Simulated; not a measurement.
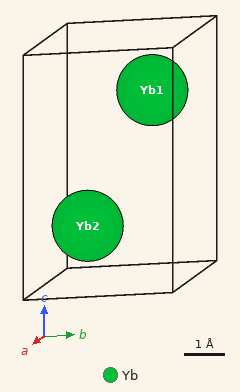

Starting structure of a crystal of Yb (built on the hcp type) (coarse preliminary run). A spheres-only model of the cell of the calculation, seen slightly off an axis.

The calculation used DFT PBE, scalar-relativistic, plane waves, PAW.

Input file:
```yaml
crystal:
  lattice:
    - [3.8817471086, 0.0, 0.0]
    - [-1.9408735543, 3.3616916071, 0.0]
    - [0.0, 0.0, 6.340186944]
  atoms:
    - { symbol: Yb, position: [0.3333333333, 0.6666666667, 0.75] }
    - { symbol: Yb, position: [0.6666666667, 0.3333333333, 0.25] }
basis:
  ecutwfc: 600
  ecutrho_ratio: 5
kpoints:
  mp_grid: { grid: [6, 6, 4] }
hamiltonian:
  xc: pbe
scf:
  occupations: { method: gaussian, width: 0.05 }
output:
  forces: true
  stress: true
  eigenvalues: true
relax:
  f_tol: 0.03
  max_steps: 60
  cell: { stress_tol: 0.6 }
```

> Predict the outcome.

Over 3 accepted moves (4 points after the start) the energy falls by 44.5 meV per atom. All forces vanish by symmetry, so only the cell relaxes. Pressure: −2.12 GPa at the start and −0.03 GPa at the end. The SCF was repeated once at an unchanged geometry on a basis and grid sized afresh for the cell, which shifted the energy by less than 0.05 meV per atom at most. No atom moves by more than 0.005 Å relative to the cell. Cell: a = b 3.882 → 3.707 Å (−4.5 %), c 6.340 → 5.971 Å (−5.8 %). Volume −14.1 %. Among the contacts that change: Yb1–Yb2 3.882 → 3.673 Å, Yb1–Yb1 3.882 → 3.707 Å. The space group stays P6_3/mmc (No. 194). The run took roughly 27 core-seconds on a shared host.

History of the run:

| step | E − E(0), meV/atom | pressure, GPa | volume, Å³/atom | note |
| --- | --- | --- | --- | --- |
| 0 | 0.00 | -2.12 | 41.367 |  |
| 1 | -27.03 | -1.45 | 39.005 |  |
| 2 | -43.28 | 0.43 | 34.671 |  |
| 3 | -44.54 | -0.03 | 35.526 |  |
| 4 | -44.54 | -0.03 | 35.526 | same geometry, new basis |

The structure at the end:

```xyz
2
Lattice="3.7067 0.0000 0.0000 -1.8534 3.2101 0.0000 0.0000 0.0000 5.9712" Properties=species:S:1:pos:R:3 pbc="T T T"
Yb    0.0000    2.1401    4.4784
Yb    1.8534    1.0700    1.4928
```

The end point in the same view:

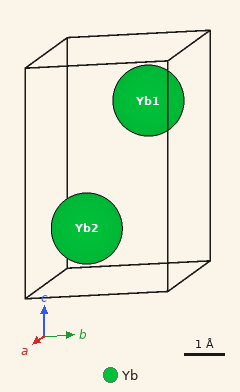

Limits of the set-up: 4f states are treated without a Hubbard U.
